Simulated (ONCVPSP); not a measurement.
# Pseudopotential generation for Bi

Bismuth (Bi, Z = 83), core [Xe] 4f14 5d10, reference valence 6s2 6p3, valence charge 5. Level asked for: ONCV potential, PBEsol, scalar-relativistic, made with ONCVPSP 4.0.1.

## Input
```
# ATOM AND REFERENCE CONFIGURATION
# atsym  z   nc   nv     iexc    psfile
  Bi 83.00   13    2  -116133      upf
#
#   n    l    f
    1    0    2.00
    2    0    2.00
    2    1    6.00
    3    0    2.00
    3    1    6.00
    3    2   10.00
    4    0    2.00
    4    1    6.00
    4    2   10.00
    4    3   14.00
    5    0    2.00
    5    1    6.00
    5    2   10.00
    6    0    2.00
    6    1    3.00
#
# PSEUDOPOTENTIAL AND OPTIMIZATION
# lmax
    2
#
#   l,   rc,      ep,       ncon, nbas, qcut
    0    1.45    0.00    4    8    4.30
    1    2.65    0.00    3    6    3.00
    2    2.25    0.26    4    8    3.90
#
# LOCAL POTENTIAL
# lloc, lpopt,  rc(5),   dvloc0
    4    5    0.90    0.00
#
# VANDERBILT-KLEINMAN-BYLANDER PROJECTORs
# l, nproj, debl
    0    2    0.40
    1    2    2.00
    2    2    3.10
#
# MODEL CORE CHARGE
# icmod, fcfact, rcfact
    3    4.50    1.35
#
# LOG DERIVATIVE ANALYSIS
# epsh1, epsh2, depsh
   -2.00    5.00    0.02
#
# OUTPUT GRID
# rlmax, drl
    6.00    0.01
#
# TEST CONFIGURATIONS
# ncnf
    4
# nvcnf
#   n    l    f
    2
    6    0    2.00
    6    1    2.00
#
    2
    6    0    2.00
    6    1    1.00
#
    2
    6    0    2.00
    6    1    0.00
#
    2
    6    0    1.00
    6    1    0.00
#
```

Launched with:
```bash
oncvpsp.x < Bi.dat > Bi.out
```

## Output (extracts)
```
ONCVPSP  (Optimized Norm-Conservinng Vanderbilt PSeudopotential)
scalar-relativistic version 4.0.1

#   n    l    f        energy (Ha)
    1    0    2.00    -3.3316169E+03
    2    0    2.00    -5.9860588E+02
    2    1    6.00    -5.1199663E+02
    3    0    2.00    -1.4448936E+02
    3    1    6.00    -1.1975415E+02
    3    2   10.00    -9.4935187E+01
    4    0    2.00    -3.3150641E+01
    4    1    6.00    -2.5047887E+01
    4    2   10.00    -1.5797426E+01
    4    3   14.00    -5.6091664E+00
    5    0    2.00    -5.7992959E+00
    5    1    6.00    -3.5214776E+00
    5    2   10.00    -9.9446103E-01
    6    0    2.00    -5.3415913E-01
    6    1    3.00    -1.6895582E-01

Reference configufation results
  iterations    22
  all-electron total energy (Ha)   -2.15250694D+04

Begin loop to  construct optimized pseudo wave functions
and semi-local pseudopoentials for all angular momenta

WARNING wellstate: negative energy specified for n= 7 l=  0
WARNING scattering state with energy  0.25000000
WARNING will be used for the first projector

   Wellstate for l =  0  n =  7
     eigenvalue =   0.2500
     asymptotic potential =   0.7500
     half-point radius =  5.7036

Calculating optimized projector #   1

 for l=   0

    Fraction of norm inside rc  0.137171
    Optimizing pswf for qcut=   4.29 a_B^-1,  ecut=   9.20 Ha

optimize: ERROR ps0norm > uunorm, code will stop
```

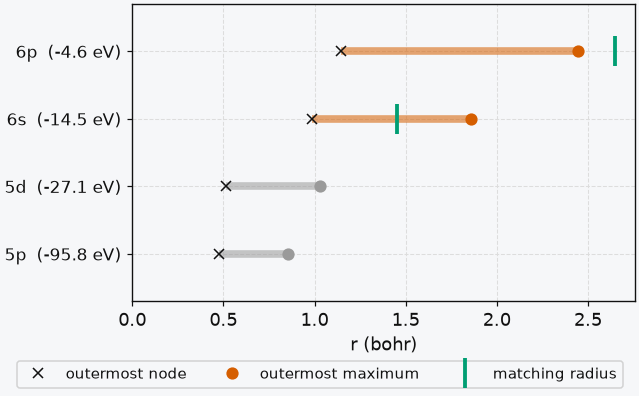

*Outer shells of the all-electron reference atom: each bar runs from the outermost node (or the nucleus) to the outermost maximum of u(r); the tick is the radius chosen for the pseudo-wave. Shells without a tick have no pseudo-wave of their own. Levels, nodes and maxima are from ld1.x, scalar-relativistic.*

- Radii against the shells: 6s: 1.45 bohr, between node and maximum; 6p: 2.65 bohr, outside the maximum.

## What the run reported

```tsv
quantity	value
outcome	ended with an error
hardware	1 CPU thread, shared host
```

## Diagnosis

The generator stopped with the message “optimize: ERROR ps0norm > uunorm, code will stop”. In words: the continuity conditions at rc already need more norm inside rc than the all-electron wave has, so norm conservation cannot be met. It was at work on the s channel when it stopped.

Run time: the ONCVPSP run behind this lasted 0.24 s of wall time on one thread (processor not recorded).
